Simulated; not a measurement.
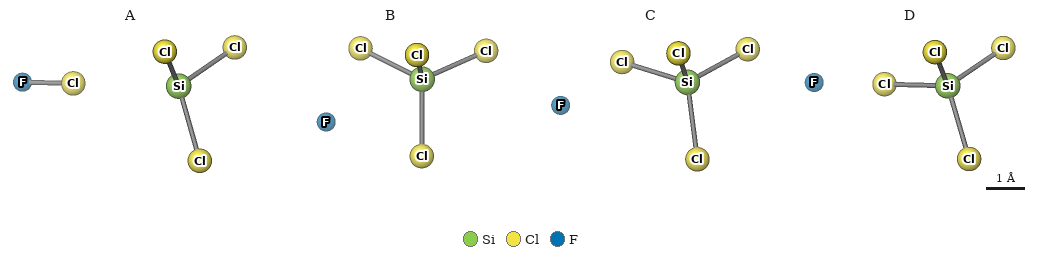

4 geometries from one relaxation of SiCl4F (multiplicity 2), in shuffled order. Style: ball-and-stick. Shown at a tilt.

The run was meant to prepare an end point of a later path (reaction) calculation, from a guessed geometry; whether the relaxed structure still is that end point isn't judged here.

The calculation used UKS PBE-D4/def2-SVP. Set-up: collinear spin; force threshold 0.03 eV/Å; at most 50 steps.

> Order the frames from highest to lowest energy.

A, D, C, B. They are steps 0, 5, 10, 18, at +2.094 eV, +0.413 eV, +0.145 eV relative to the last. The largest move after the best rigid fit is that of the F atom, 1.72 Å. By element the largest moves are F 1.72 Å, Cl 1.28 Å, Si 0.55 Å. Near-neighbour distances that change, for instance: Cl–Si 3.319 → 2.090 Å, Cl–F 1.600 → 2.246 Å, Cl–Si 2.071 → 2.033 Å. New bonds form, among them: Cl–Si (3.32 → 2.09 Å). Bonds break, among them: Cl–F (1.60 → 2.25 Å). Over 16 accepted moves (18 points after the start) the energy falls by 2.094 eV. Largest force component: 3.2 eV/Å at the start, 0.0089 eV/Å at the end. The line search rejected the trial steps at points 15, 17 of the run, counted from 0.

Limits of the set-up: the start holds two separate molecules, 3.3 Å apart at their closest, whose relative position is a soft coordinate.

The PBE-D4/def2-SVP relaxation behind this (6 atoms in its input) took 33 s on 4 threads of Intel Xeon Platinum 8375C (Ice Lake), with a peak memory of 0.26 GiB. Launch command: `dft run input.yaml --threads 4 --pin off --max-ram 5120MiB --backend cpu --events-out ev --progress --plain --runs-dir out`. The host was shared, and the program was a development build.
